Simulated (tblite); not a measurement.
**Run report: SiNH5 (charge +1), frequency calculation**

SiNH5, charge +1, multiplicity 2, computed with GFN2-xTB harmonic vibrations, gas phase (tblite 0.8.0).

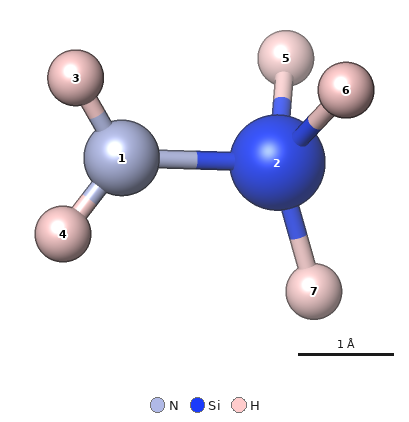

**Figure 1.** The structure as given in the input (ball-and-stick view, seen at a tilt; atoms are numbered from 1 in the order of the input).

## Results in brief

| quantity | value |
| --- | --- |
| outcome | converged |
| total energy | −182.5012 eV |
| zero-point energy | 27.8770 kcal/mol |
| hardware | 1 CPU thread, shared host |
| peak memory | 0.43 GiB |

## The input
```
{"job": {"kind": "ir", "xc": "GFN2-xTB", "basis": "xTB"}, "charge": 1, "multiplicity": 2}
N      0.981335    -0.143244    -0.030692
Si    -0.725153     0.007076    -0.093712
H      1.587364     0.447243     0.528227
H      1.525927    -0.827763    -0.542460
H     -1.130083     0.045062     1.352081
H     -0.943618     1.473482    -0.330090
H     -1.285384    -0.981745    -0.993088
```

The first line tells a small driver script what to run in tblite; the rest is the geometry in Å.

Launched with:
```bash
OMP_NUM_THREADS=1 python <driver script> task.json out
```

## Output
```
mode    cm-1     km/mol
  1     225.1     10.75
  2     349.9      3.51
  3     459.1     28.09
  4     536.7    100.44
  5     605.0      4.51
  6     610.7    150.57
  7     689.0     79.35
  8     728.6    116.58
  9     888.6     29.76
 10    1421.6     72.31
 11    1813.9     26.52
 12    1970.2     45.78
 13    2412.3    107.85
 14    3380.5    145.50
 15    3409.2     81.64
ZPE 116.637  H(298)-E 131.630  G(298)-E 49.448 kJ/mol  S 275.64 J/(mol K)
```

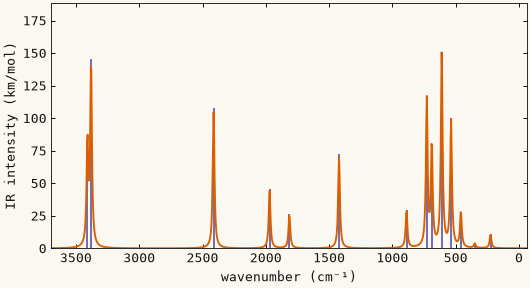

**Figure 2.** Harmonic infrared spectrum, unscaled: sticks (degenerate modes added up, dark ones marked on the axis) with a Lorentzian envelope of 16 cm⁻¹ full width, scaled to the tallest stick. 15 modes from 225 to 3409 cm⁻¹, none imaginary. The strongest line is at 611 cm⁻¹ (151 km/mol). All modes, in cm⁻¹ (km/mol): 225 (10.8), 350 (3.5), 459 (28), 537 (100), 605 (4.5), 611 (151), 689 (79), 729 (117), 889 (30), 1422 (72), 1814 (27), 1970 (46), 2412 (108), 3380 (146), 3409 (82).

Timing: the GFN2-xTB harmonic vibrations run behind this (7 atoms in its input) took 0.1 s on one thread of Arm Neoverse V1. The machine was shared with other jobs, which can slow a run.
